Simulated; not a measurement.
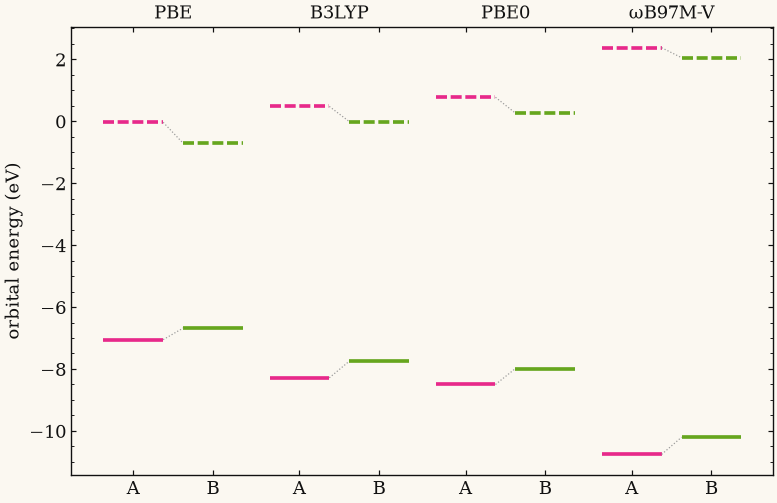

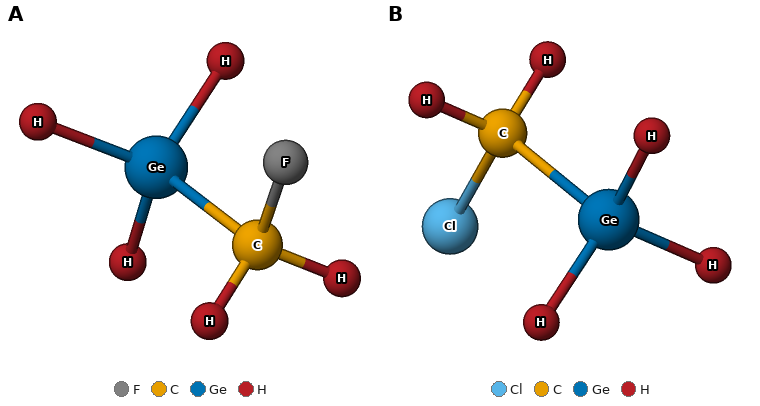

One change: A, CH₅FGe (SMILES F[CH2][GeH3]), becomes B, CH₅ClGe (SMILES Cl[CH2][GeH3]). F on C is replaced by Cl. HOMO (solid) and LUMO (dashed) computed in def2-TZVPP at PBE0-D4/def2-TZVP geometries, both minima by their frequencies, gas phase. Empty levels above zero depend strongly on the basis.

What does the change do to HOMO and LUMO?

PBE: the HOMO rises by 0.37 eV, the LUMO falls by 0.68 eV, and the separation goes from 7.02 to 5.97 eV. B3LYP: the HOMO rises by 0.54 eV, the LUMO falls by 0.49 eV, and the separation goes from 8.77 to 7.74 eV. PBE0: the HOMO rises by 0.51 eV, the LUMO falls by 0.51 eV, and the separation goes from 9.28 to 8.25 eV. ωB97M-V: the HOMO rises by 0.56 eV, the LUMO falls by 0.32 eV, and the separation goes from 13.14 to 12.26 eV.

Do the functionals agree on the effect?

They agree on the direction for both levels; the HOMO shift lies between 0.37 and 0.56 eV and the LUMO shift between −0.68 and −0.32 eV, while the separations themselves differ by up to 6.3 eV between functionals.
